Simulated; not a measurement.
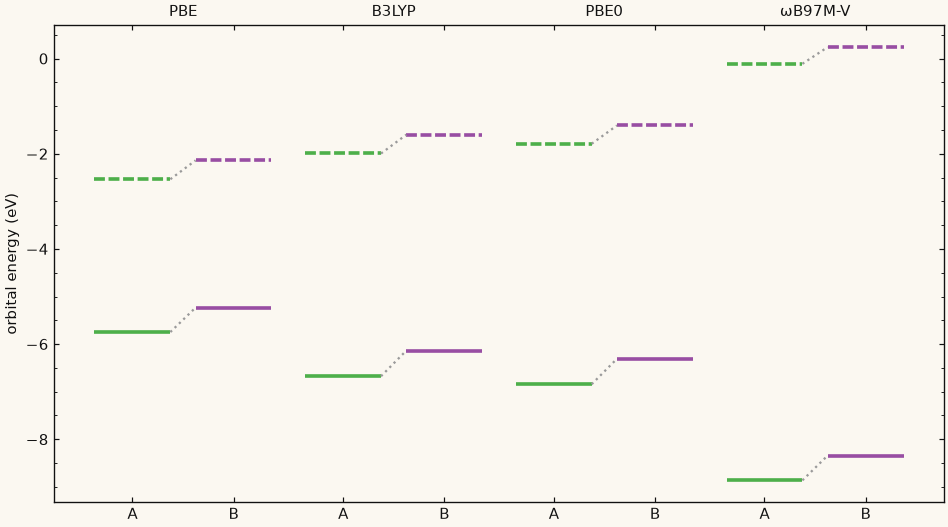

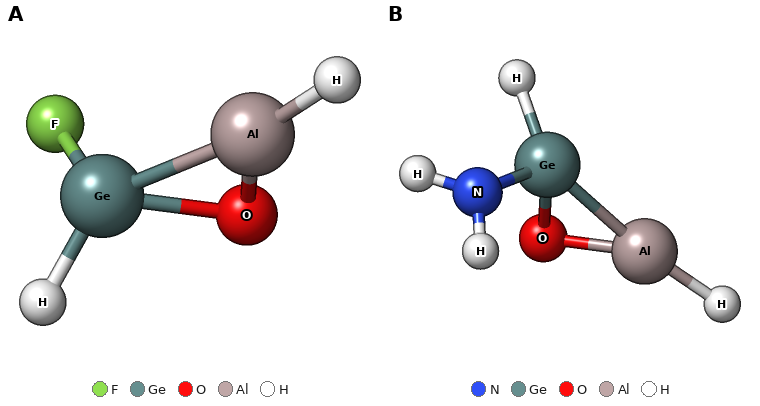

One change: A, AlGeH₂OF (SMILES [F][Ge@H]1[O][AlH]1), becomes B, AlGeNH₄O (SMILES [NH2][Ge@@H]1[O][AlH]1). F on Ge is replaced by NH₂. HOMO (solid) and LUMO (dashed) computed in def2-TZVPP at PBE0-D4/def2-TZVP geometries, both minima by their frequencies, gas phase. Empty levels above zero depend strongly on the basis.

> What does the change do to HOMO and LUMO?

PBE: the HOMO rises by 0.51 eV, the LUMO rises by 0.40 eV, and the separation goes from 3.21 to 3.09 eV. B3LYP: the HOMO rises by 0.54 eV, the LUMO rises by 0.40 eV, and the separation goes from 4.68 to 4.54 eV. PBE0: the HOMO rises by 0.53 eV, the LUMO rises by 0.39 eV, and the separation goes from 5.05 to 4.90 eV. ωB97M-V: the HOMO rises by 0.52 eV, the LUMO rises by 0.35 eV, and the separation goes from 8.75 to 8.58 eV.

> Do the functionals agree on the effect?

They agree on the direction for both levels; the HOMO shift lies between 0.51 and 0.54 eV and the LUMO shift between 0.35 and 0.40 eV, while the separations themselves differ by up to 5.5 eV between functionals.
